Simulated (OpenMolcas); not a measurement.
# Single-point calculation of CH2O (charge −1) (part 1 of 2)

CH2O, charge −1, multiplicity 2, SMILES [CH2][O-], computed with MRCI/STO-3G (OpenMolcas 26.06).

The geometry comes from this level: GFN2-xTB.

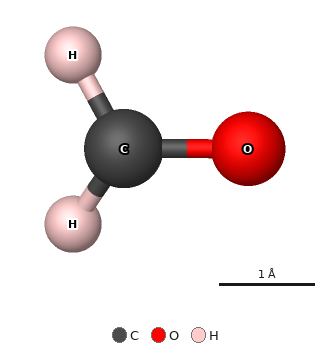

The structure (ball-and-stick view, seen at a tilt). Bond lengths as drawn: C–H 1.12 Å and C–O 1.31 Å.

**Input**
```
&GATEWAY
BasLib = $CurrDir
Coord
4
angstrom
C        0.036110      -0.032540      -0.180550
O        1.007360       0.694860       0.314680
H       -0.979250       0.436130      -0.296840
H       -0.064230      -1.098450       0.162710
Basis = STO-3G
Group = NoSym
&SEWARD
&RASSCF
FileOrb = $CurrDir/step2.RasOrb
Spin = 2
Nactel = 3 0 0
Inactive = 7
Ras2 = 3
OrbListing = Nothing
&MOTRA
LumOrb
Frozen = 2
&GUGA
Electrons = 13
Spin = 2
Inactive = 5
Active = 3
CIAll = 1
&MRCI
SDCI
```

Machine: 1 thread of Intel Xeon @ 2.50GHz (Skylake/Cascade Lake), 32 GiB of memory available, shared host.

Command:
```bash
export MOLCAS_MEM=1860
pymolcas step5.input > step5.log
```

**What the program printed**
```
--- Start Module: gateway ---

                                              &GATEWAY

                       available to each process: 1.9 GB of memory, 1 thread

 Basis Set     1 Label: C.STO-3G
 Basis set is read from library:.
 basistype.tbl is not found

 Basis Set     2 Label: O.STO-3G
 Basis set is read from library:.
 basistype.tbl is not found

 Basis Set     3 Label: H.STO-3G
 Basis set is read from library:.
 basistype.tbl is not found

++    Symmetry information:
      ---------------------

                    Character Table for C1

                             E
                    a        1  x, y, xy, Rz, z, xz, Ry, yz, Rx, I
--

++    Basis set information:
      ----------------------

      Basis set label: C.STO-3G.........

      Electronic valence basis set:
      ------------------
      Associated Effective Charge   6.000000 au
      Associated Actual Charge      6.000000 au
      Nuclear Model: Point charge

      Shell  nPrim  nBasis  Cartesian Spherical Contaminant
         s       6       2        X
         p       3       1        X

      Basis set label: O.STO-3G.........

      Electronic valence basis set:
      ------------------
      Associated Effective Charge   8.000000 au
      Associated Actual Charge      8.000000 au
      Nuclear Model: Point charge

      Shell  nPrim  nBasis  Cartesian Spherical Contaminant
         s       6       2        X
         p       3       1        X

      Basis set label: H.STO-3G.........

      Electronic valence basis set:
      ------------------
      Associated Effective Charge   1.000000 au
      Associated Actual Charge      1.000000 au
      Nuclear Model: Point charge

      Shell  nPrim  nBasis  Cartesian Spherical Contaminant
         s       3       1        X
--

++    Molecular structure info:
      -------------------------

                    ************************************************
                    **** Cartesian Coordinates / bohr, angstrom ****
                    ************************************************

     Center  Label                x              y              z                     x              y              z
        1      C1               0.068238      -0.061492      -0.341190              0.036110      -0.032540      -0.180550
        2      O2               1.903635       1.313095       0.594659              1.007360       0.694860       0.314680
        3      H3              -1.850514       0.824166      -0.560946             -0.979250       0.436130      -0.296840
        4      H4              -0.121377      -2.075770       0.307477             -0.064230      -1.098450       0.162710

                    ***************************************
                    *    InterNuclear Distances / bohr    *
                    ***************************************

               1 C1            2 O2            3 H3            4 H4
    1 C1       0.000000
    2 O2       2.476688        0.000000
    3 H3       2.124687        3.958296        0.000000
    4 H4       2.124627        3.958226        3.486216        0.000000

                    *******************************************
                    *    InterNuclear Distances / angstrom    *
                    *******************************************

               1 C1            2 O2            3 H3            4 H4
    1 C1       0.000000
    2 O2       1.310607        0.000000
    3 H3       1.124336        2.094640        0.000000
    4 H4       1.124304        2.094603        1.844826        0.000000

                    **************************************
                    *    Valence Bond Angles / degree    *
                    **************************************
                          Atom centers                 Phi
                      2 O2       1 C1       3 H3       118.49
                      2 O2       1 C1       4 H4       118.49
                      3 H3       1 C1       4 H4       110.25
--

            Nuclear Potential Energy             29.35771711 au

--- Stop Module: gateway /rc=_RC_ALL_IS_WELL_ ---

--- Start Module: seward ---

                                              &SEWARD

                       available to each process: 1.9 GB of memory, 1 thread

               SEWARD will generate:
                  Multipole Moment integrals up to order  2
                  Kinetic Energy integrals
                  Nuclear Attraction integrals (point charge)
                  One-Electron Hamiltonian integrals
                  Velocity integrals
                  Orbital angular momentum around (  0.9757   0.6332   0.1720 )
                  Velocity quadrupole around (  0.9757   0.6332   0.1720 )
                  Two-Electron Repulsion integrals

                   Integrals are discarded if absolute value <: 1.00E-14
                   Integral cutoff threshold is set to       <: 1.00E-16

            Nuclear Potential Energy             29.35771711 au

      Basis set specifications :
      Symmetry species         a
      Basis functions           12

--- Stop Module: seward /rc=_RC_ALL_IS_WELL_ ---

--- Start Module: rasscf ---

                                              &RASSCF

                       available to each process: 1.9 GB of memory, 1 thread

      Header of the ONEINT file:
      --------------------------

      OrdInt status: non-squared

      Cartesian coordinates in angstrom:
      -----------------------------------------------------
      No.  Label        X            Y            Z
      -----------------------------------------------------
       1   C1         0.03611000  -0.03254000  -0.18055000
       2   O2         1.00736000   0.69486000   0.31468000
       3   H3        -0.97925000   0.43613000  -0.29684000
       4   H4        -0.06423000  -1.09845000   0.16271000
      -----------------------------------------------------
      Nuclear repulsion energy =   29.35771711

++    Wave function specifications:
      -----------------------------

      Number of closed shell electrons          14
      Number of electrons in active shells       3
      Max number of holes in RAS1 space          0
      Max nr of electrons in RAS3 space          0
      Number of inactive orbitals                7
      Number of active orbitals                  3
      Number of secondary orbitals               2
      Spin quantum number                      0.5
      State symmetry                             1
--

++    Orbital specifications:
      -----------------------

      Symmetry species                           1
                                                 a
      Frozen orbitals                            0
      Inactive orbitals                          7
      Active orbitals                            3
      RAS1 orbitals                              0
      RAS2 orbitals                              3
      RAS3 orbitals                              0
      Secondary orbitals                         2
      Deleted orbitals                           0
      Number of basis functions                 12
--

++    CI expansion specifications:
      ----------------------------

      Number of CSFs                             8
      Number of determinants                     9
      Number of root(s) required                 1
      Root chosen for geometry opt.              1
      CI root used                               1

      highest root included in the CI            1
      max. size of the explicit Hamiltonian      8
--

++    Optimization specifications:
      ----------------------------

      RASSCF algorithm: Conventional
      Maximum number of macro iterations       200
      Maximum number of SX iterations          100
      Threshold for RASSCF energy            1.000E-08
      Threshold for max MO rotation          1.000E-01
      Threshold for max BLB element          1.000E-04
      Level shift parameter                  5.000E-01
      Make Quasi-Newton update
--

      The MO-coefficients are taken from the file:
      step2.RasOrb
      Title: RASSCF average (pseudo-natural) orbitals

      Total molecular charge   -1.00

      ************************************************************************************************************************
      *                                            Wave function control section                                             *
      ************************************************************************************************************************

                                         RASSCF iterations: Energy and convergence statistics
                                         ----------------------------------------------------

          iter iter root      energy       change     param      element    value   shift minimum  type update hh:mm:ss
 Nr of preliminary CI iterations:   1
        1   1    3    1  -112.14157083    0.00E+00  -2.49E-05    8  11 1  9.11E-06   0.07   0.00    SX    NO    0:00:00
        2   1    3    1  -112.14157083   -3.58E-10  -1.11E-05    7   9 1 -3.96E-06   0.07   0.00    SX    NO    0:00:00
        3   1    3    1  -112.14157083   -1.09E-10  -6.56E-06    7   9 1 -3.27E-06   0.07   0.00    SX    NO    0:00:00
        4   1    3    1  -112.14157083   -5.02E-11  -4.82E-06    7   9 1 -2.40E-06   0.07   0.00    SX    NO    0:00:00
      Convergence after  4 iterations
        5   1    3    1  -112.14157083   -2.62E-11  -4.82E-06    7   9 1 -1.86E-06   0.07   0.00    SX    NO    0:00:00

      ************************************************************************************************************************
                                                      Wave function printout:
                       occupation of active orbitals, and spin coupling of open shells (u,d: Spin up or down)
      ************************************************************************************************************************

      Note: transformation to natural orbitals
      has been made, which may change the order of the CSFs.

      printout of CI-coefficients larger than  0.05 for root  1
      energy=    -112.141571
      conf/sym  111     Coeff  Weight
             1  2u0   0.99515 0.99032
             8  0u2   0.09456 0.00894

      Natural orbitals and occupation numbers for root  1
      sym 1:   1.981189   0.999969   0.018842

      ************************************************************************************************************************
      *                                                    Final results                                                     *
      ************************************************************************************************************************

++    Final optimization conditions:
      ------------------------------

      Average CI energy                            -112.14157083
      RASSCF energy for state  1                   -112.14157083
      Super-CI energy                                -0.00000000
      RASSCF energy change                           -0.00000000
      Max change in MO coefficients               4.136E-06
      Max non-diagonal density matrix element    -4.821E-06
      Maximum BLB matrix element                 -1.856E-06
      (orbital pair   7,   9 in symmetry   1)
      Norm of electronic gradient            2.103E-06
--

      Final state energy(ies):
      ------------------------

::    RASSCF root number  1 Total energy:   -112.14157083
      Von Neumann Entropy (Root   1) =  0.57691

      Mulliken population analysis for root number:  1
      -----------------------------------------------

++    Molecular charges:
      ------------------

      Mulliken charges per centre
      ---------------------------

                C1      O2      H3      H4
      Total    6.2780  8.4479  1.1301  1.1440

      N-E     -0.2780 -0.4479 -0.1301 -0.1440

      Total electronic charge=   17.000000

      Total            charge=   -1.000000
--

      Expectation values of various properties for root number:  1
      -----------------------------------------------------------

++    Molecular properties:
      ---------------------

      Charge (e):
                      =   -1.0000
      Dipole Moment (debye):
      Origin of the operator (angstrom)=    0.5163    0.3351    0.0910
                   X=  3.5579E-01               Y=  4.6910E-01               Z=  6.7307E-01           Total=  8.9424E-01
      Center of Charge (angstrom)
                     X=    0.44222078               Y=    0.23742633               Z=   -0.04911151
      Quadrupole Moment (debye*angstrom):
      Origin of the operator (angstrom)=    0.5163    0.3351    0.0910
                  XX= -1.4089E+01              XY= -1.2552E+00              XZ= -1.1012E+00              YY= -1.3630E+01
                  YZ= -7.3534E-01              ZZ= -1.2845E+01
      In traceless form (debye*angstrom)
                  XX= -8.5141E-01              XY= -1.8828E+00              XZ= -1.6519E+00              YY= -1.6279E-01
                  YZ= -1.1030E+00              ZZ=  1.0142E+00
--

      Mulliken spin population analysis for root number:  1
      ---------------------------------------------------

++    Molecular charges:
      ------------------

      Mulliken spin population per centre
      ---------------------------

                C1      O2      H3      H4
      Total    0.3818  0.6238 -0.0133  0.0076

      Total electronic spin=    1.000000
--

      Average orbitals are written to the RASORB file
      Natural orbitals for root   1 are written to the RASORB.1 file
      Spin density orbitals for root   1 are written to the SPDORB.1 file

--- Stop Module: rasscf /rc=_RC_ALL_IS_WELL_ ---

--- Start Module: motra ---

                                               &MOTRA

                       available to each process: 1.9 GB of memory, 1 thread

      *** WARNING: Default frozen orbitals is overwritten by user input.
      *** Default values:   2

      Header of the integral files:

      Header of MO coefficients source file:
      * RASSCF average (pseudo-natural) orbitals

      Cartesian coordinates in angstrom:
      -----------------------------------------------------
      No.  Label        X            Y            Z
      -----------------------------------------------------
       1   C1         0.03611000  -0.03254000  -0.18055000
       2   O2         1.00736000   0.69486000   0.31468000
       3   H3        -0.97925000   0.43613000  -0.29684000
       4   H4        -0.06423000  -1.09845000   0.16271000
      -----------------------------------------------------
      Nuclear repulsion energy =   29.35771711

      Orbital specifications:
      -----------------------

      Symmetry species:              1
      Number of basis functions:    12
      Frozen orbitals:               2
      Deleted orbitals:              0
      Number of orbitals used:      10

       SYMMETRY  BASIS FUNCTIONS       ORBITALS      INTEGRALS   CPU(SEC)  I/O(SEC)
        1 1 1 1   12  12  12  12    10  10  10  10        1540       0.00      0.00

       TOTAL CPU TIME(SEC)    0.00TOTAL I/O TIME(SEC)    0.00
```

The OpenMolcas run behind this (4 atoms in its input) took 2.6 s (wall time) on one thread of Intel Xeon Platinum 8259CL (Skylake/Cascade Lake). The machine was shared with other jobs.
